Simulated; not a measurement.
# Wannier-function calculation of LuGaN2

LuGaN2 (P4/mmm, 4 atoms in the cell), set up with DFT, PBE, plane waves, PAW.

The structure was built on a prototype by a generator; it need not be a known phase. The geometry comes from this level: r2SCAN.

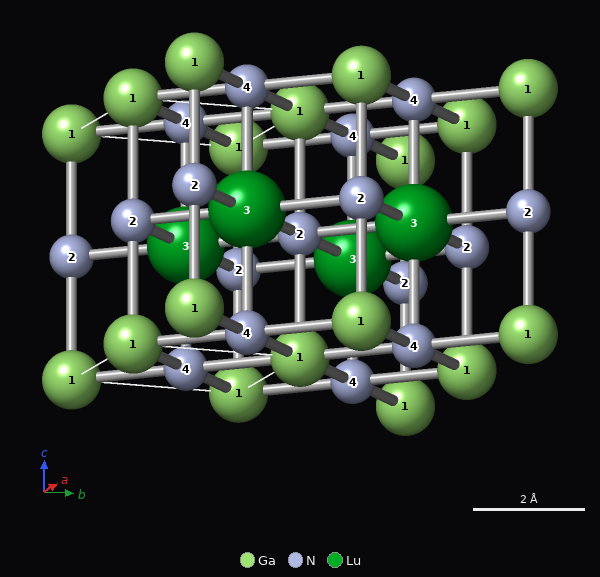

Figure 1. The input geometry (ball-and-stick view of the cell of the calculation, repeated 2 × 2 × 1, seen at an oblique angle; atoms are numbered from 1 in the order of the input). Near neighbours in the crystal (not all of them lie inside the picture): Ga has 6 N at 2.27 to 2.28 Å; N has 2 Ga at 2.28 Å and 4 Lu at 2.27 Å; Lu has 6 N at 2.27 to 2.28 Å; N has 4 Ga at 2.27 Å and 2 Lu at 2.28 Å.

### Input
```yaml
crystal:
  lattice:
    - [3.2170594574, 0.0, 0.0]
    - [0.0, 3.2170594574, 0.0]
    - [0.0, 0.0, 4.5545266338]
  atoms:
    - { symbol: Ga, position: [0.0, 0.0, 0.0] }
    - { symbol: "N", position: [0.0, 0.0, 0.5] }
    - { symbol: Lu, position: [0.5, 0.5, 0.5] }
    - { symbol: "N", position: [0.5, 0.5, 0.0] }
kpoints:
  mp_grid: { grid: [6, 6, 4] }
  band_path:
    path:
      - [[0.0, 0.0, 0.0], [1.692829226454e-51, 0.5, 0.0], [0.5, 0.5, 0.0], [0.0, 0.0, 0.0], [0.0, 0.0, 0.5], [1.692829226454e-51, 0.5, 0.5], [0.5, 0.5, 0.5], [0.0, 0.0, 0.5]]
      - [[1.692829226454e-51, 0.5, 0.0], [1.692829226454e-51, 0.5, 0.5]]
      - [[0.5, 0.5, 0.0], [0.5, 0.5, 0.5]]
    npoints: 10
hamiltonian:
  xc: pbe
scf:
  occupations: { method: fermi_dirac, width: 0.02 }
  n_extra_bands: 7
output:
  forces: false
  stress: false
  eigenvalues: true
  wannier:
    kmesh: [6, 6, 4]
    projections: [{ species: Ga, l: f }]
    minimise: true
    write_hr: true
    conv_tol: 1.0e-08
    max_iter: 1000
    disentanglement: { window: [4.98, 23.98], frozen_window: [12.48, 15.98] }
```

Run on 4 threads of Arm Neoverse V1, 24 GiB of memory available, shared host.

Run as:
```bash
dft run input.yaml --threads 4 --pin off --max-ram 3686MiB --backend cpu --events-out ev --progress --plain --runs-dir out
```

### Log
```
Error: inconsistent input (output.wannier.projections): the file of Ga doesn't list 4f, and it can't be added: PBE doesn't bind the shell 4f of the free atom, whose level lies at +1.02 eV. Type an atom or ion with it (hamiltonian.pseudopotentials.projection_atoms), take another file or name another shell
```

### What the run reported

```tsv
quantity	value
outcome	refused by the program
space group (tolerance 0.01 Å)	P4/mmm (123)
```

### What went wrong

Some settings of this run were drawn to be unusual or wrong. The program refused the input: “inconsistent input (output.wannier.projections): the file of Ga doesn't list 4f, and it can't be added: PBE doesn't bind the shell 4f of the free atom, whose level lies at +1.02 eV. Type an atom or ion with it (hamiltonian.pseudopotentials.projection_atoms), take another file or name another shell”

Cost: the run behind this (4 atoms in its input) lasted 0.1 s of wall time on 4 threads of Arm Neoverse V1. The machine was shared, so the time is rough. The program was a development build.
